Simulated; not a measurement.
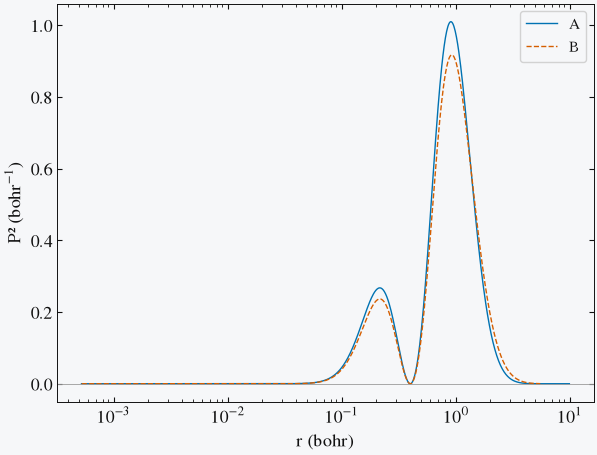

Cm²⁺ (Z = 96, 94 electrons) was computed in two configurations: [Rn] 5f6 6d1 7s1 (high spin); [Rn] 5f8 (high spin). All numbers are computed, not measured: scalar-relativistic Kohn-Sham, PBE, spin-polarised, spherical densities, finite nucleus (the in-house radial solver).

The plot shows P² of the 5f up orbital in both runs (large components where relativistic).

### Which curve belongs to which run?

A is [Rn] 5f6 6d1 7s1 (high spin) (⟨r⟩ = 1.16 bohr, eigenvalue −27.9 eV); B is [Rn] 5f8 (high spin) (⟨r⟩ = 1.25 bohr, eigenvalue −18.1 eV). The orbital is smaller where the other electrons screen the nucleus less.

Timing: of two timed runs behind this, the shorter needed 0.33 s of wall time and the longer 0.34 s, on one thread (processor not recorded).
